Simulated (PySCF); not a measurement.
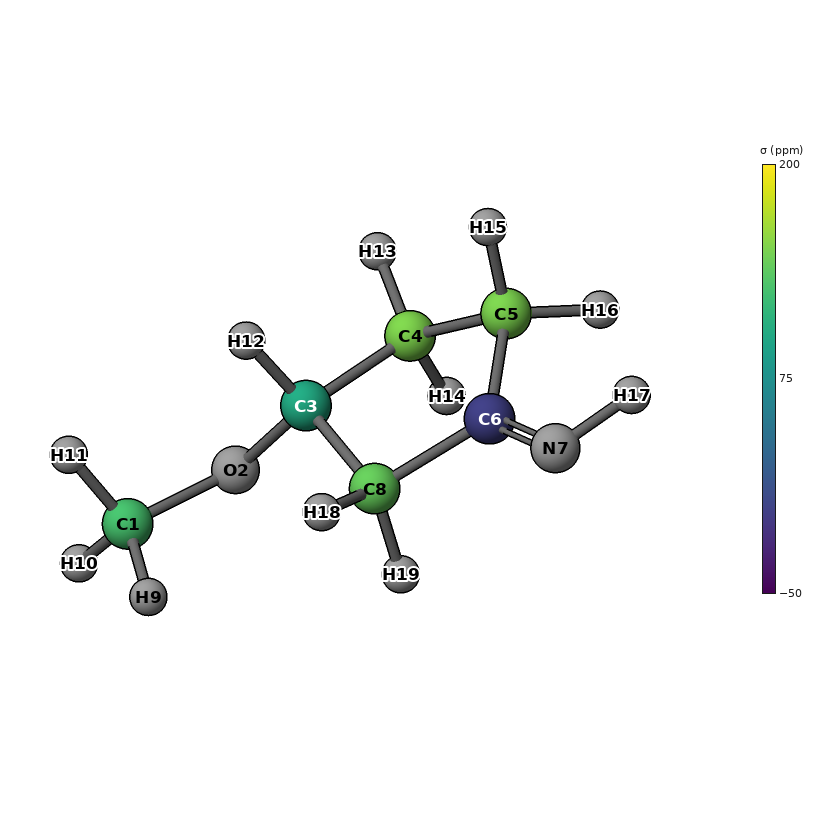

Atoms are coloured by their isotropic NMR shieldings (C only, the others grey). The geometry was computed by an optimisation with GFN2-xTB. No frequency run is at hand to confirm it as a minimum. Method: GIAO PBE0/pcSseg-1 NMR shielding, non-relativistic, gas phase (PySCF 2.14.0).

Give the isotropic NMR shieldings of the C atoms atom by atom.

```json
{"atom": "C1", "σ (ppm)": "126.8"}
{"atom": "C3", "σ (ppm)": "102.2"}
{"atom": "C4", "σ (ppm)": "151.9"}
{"atom": "C5", "σ (ppm)": "150.3"}
{"atom": "C6", "σ (ppm)": "−1.5"}
{"atom": "C8", "σ (ppm)": "142.3"}
```

Timing: the PBE0/pcSseg-1 NMR shielding run behind this (19 atoms in its input) needed 22 s on one thread of AMD EPYC 9R14, with a peak memory of 0.84 GiB. The host was shared, so the time is rough.
